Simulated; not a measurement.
## Atomic calculation for Ds (charge +0.75)

- system: Ds with charge +0.75 in the configuration [Xe] 4f14 5d10 5f14 6s2 6p5.25 6d9 7s1 (6p: 3 up, 2.25 down, 6d: 5 up, 4 down, 7s: 1 up, 0 down).
- method: non-relativistic Kohn-Sham, LDA (Slater exchange, Perdew-Wang correlation), spin-polarised, spherical densities, point nucleus (the in-house radial solver)

**The program's output**
```
1s      1   1.0000       -5347.97942004
2s      1   1.0000        -962.26229692
2p      1   3.0000        -936.68523998
3s      1   1.0000        -257.68623926
3p      1   3.0000        -244.62368596
3d      1   5.0000        -220.12181628
4s      1   1.0000         -71.91195445
4p      1   3.0000         -65.49800071
4d      1   5.0000         -53.41643882
4f      1   7.0000         -36.38673356
5s      1   1.0000         -17.30407142
5p      1   3.0000         -14.52440320
5d      1   5.0000          -9.47867864
5f      1   7.0000          -3.07936911
6s      1   1.0000          -2.84727091
6p      1   3.0000          -1.95346968
6d      1   5.0000          -0.59394782
7s      1   1.0000          -0.35614260
1s      2   1.0000       -5347.97704560
2s      2   1.0000        -962.25955756
2p      2   3.0000        -936.68226451
3s      2   1.0000        -257.68424386
3p      2   3.0000        -244.62155975
3d      2   5.0000        -220.11946621
4s      2   1.0000         -71.90880433
4p      2   3.0000         -65.49472725
4d      2   5.0000         -53.41304967
4f      2   7.0000         -36.38359822
5s      2   1.0000         -17.29776711
5p      2   3.0000         -14.51778522
5d      2   5.0000          -9.47098069
5f      2   7.0000          -3.06741858
6s      2   1.0000          -2.81202170
6p      2   2.2500          -1.91673448
6d      2   4.0000          -0.55641499
7s      2   0.0000          -0.32524533
Etot -39216.64396967836
Ekin 39207.75279026899
Encl -92971.43082348691
Eh 15117.822909677663
Exc -570.7888461380985
err 6.535966161519584e-09
it 14
```

**Orbitals**

```
orbital  occupation  energy (eV)  ⟨r⟩ (bohr)  outer maximum (bohr)
  1s up           1    −145525.9     0.01374               0.00913
1s down           1    −145525.9     0.01374               0.00913
  2s up           1     −26184.5     0.05711                0.0491
2s down           1     −26184.4     0.05711                0.0491
  2p up           3     −25488.5     0.04805                0.0379
2p down           3     −25488.4     0.04805                0.0379
  3s up           1      −7012.0      0.1403                 0.131
3s down           1      −7011.9      0.1403                 0.131
  3p up           3      −6656.5      0.1324                 0.123
3p down           3      −6656.5      0.1324                 0.123
  3d up           5      −5989.8      0.1139                0.0948
3d down           5      −5989.8      0.1139                0.0948
  4s up           1      −1956.8      0.2904                 0.280
4s down           1      −1956.7      0.2904                 0.280
  4p up           3      −1782.3      0.2873                 0.276
4p down           3      −1782.2      0.2873                 0.276
  4d up           5      −1453.5      0.2785                 0.261
4d down           5      −1453.4      0.2785                 0.261
  4f up           7     −990.133      0.2571                 0.214
4f down           7     −990.048      0.2571                 0.214
  5s up           1     −470.868      0.5701                 0.550
5s down           1     −470.696      0.5701                 0.550
  5p up           3     −395.229      0.5843                 0.559
5p down           3     −395.049      0.5842                 0.559
  5d up           5     −257.928      0.6191                 0.578
5d down           5     −257.719      0.6188                 0.578
  5f up           7      −83.794      0.7181                 0.621
5f down           7      −83.469      0.7169                 0.621
  6s up           1      −77.478       1.211                  1.12
6s down           1      −76.519       1.210                  1.12
  6p up           3      −53.157       1.322                  1.19
6p down        2.25      −52.157       1.321                  1.19
  6d up           5      −16.162       1.765                  1.44
6d down           4      −15.141       1.768                  1.44
  7s up           1       −9.691       3.242                  2.81
7s down           0       −8.850       3.292                  2.82
```

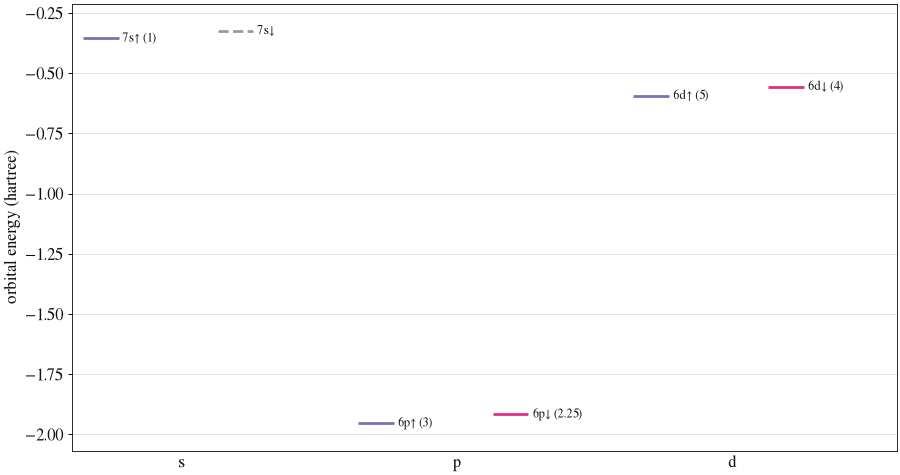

The outer levels are drawn (occupations in brackets, up spins at the left of each column and down spins at the right, empty levels dashed). The highest occupied level is 7s up at −0.356 hartree. From the top down the occupied levels run 7s up (−0.356 hartree), 6d down (−0.556 hartree), 6d up (−0.594 hartree), 6p down (−1.92 hartree), 6p up (−1.95 hartree). The lowest empty level drawn is 7s down at −0.325 hartree. The largest exchange splitting (down less up) among the shells drawn in both spins is that of 6d, 0.0375 hartree.

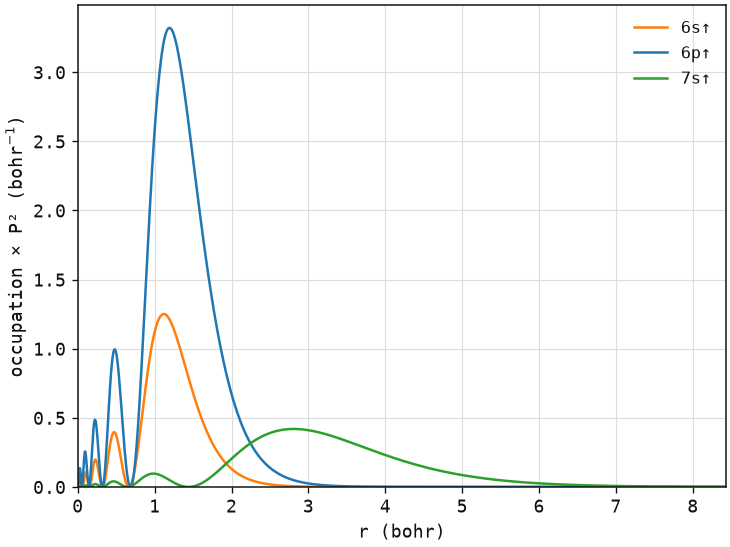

The radial probability densities P² of 6p up, 7s up and 6s up, each times its occupation. 6s up: outer maximum at 1.12 bohr, ⟨r⟩ = 1.21 bohr, 5 nodes, eigenvalue −77.5 eV; 6p up: outer maximum at 1.19 bohr, ⟨r⟩ = 1.32 bohr, 4 nodes, eigenvalue −53.2 eV; 7s up: outer maximum at 2.81 bohr, ⟨r⟩ = 3.24 bohr, 6 nodes, eigenvalue −9.69 eV. The innermost lobes are too small to be seen at this scale.

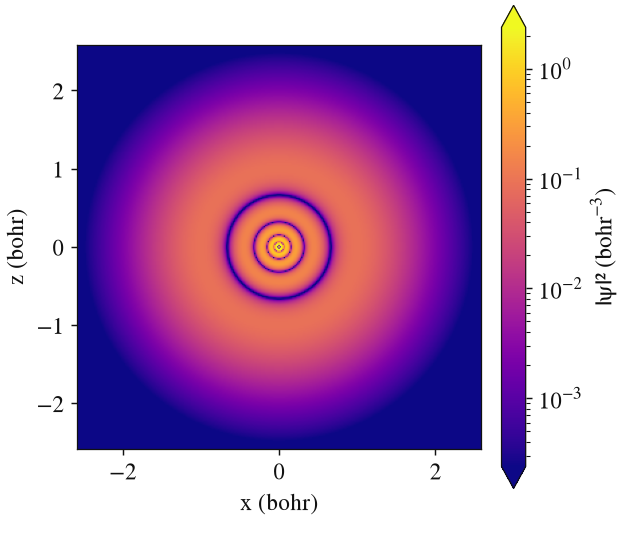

One occupied orbital of down spin is shown. In the xz plane through the nucleus, the colour gives |ψ|² on a logarithmic scale. The radial function comes from the spherical calculation and is multiplied by a real spherical harmonic; the overall sign is chosen so that the largest lobe of P(r) is positive. It is 6s of down spin. It has no angular node and 5 radial nodes, at r = 0.0174, 0.0635, 0.153, 0.322 and 0.665 bohr; only the outer 3 can be made out at this scale. The outermost maximum of P² lies at 1.12 bohr, ⟨r⟩ = 1.21 bohr, 90 % of the charge lies within 1.71 bohr, and the eigenvalue is −76.5 eV, with 1 electron in the shell for this spin.

**The input**
```
Z 110
configuration [Hg] 5f14 6p3 6p2.25 6d9 7s1
relativity non-relativistic
functional lda,pw
spin polarised
nucleus point
```

Energies in input and log are in hartree, lengths in bohr.

**Summary**

```
                       quantity                      value
                        outcome                  converged
                   total energy        −39216.6440 hartree
                 kinetic energy         39207.7528 hartree
        electron–nucleus energy        −92971.4308 hartree
                 Hartree energy         15117.8229 hartree
    exchange–correlation energy        −570.788846 hartree
radius at density 0.001 e/bohr³                  4.37 bohr
                 SCF iterations                         14
                       hardware  1 CPU thread, shared host
```

**Notes**

Relativity is left out, which matters for an atom this heavy.

Timing: the run behind this took 0.29 s (wall time) on one thread (processor not recorded).
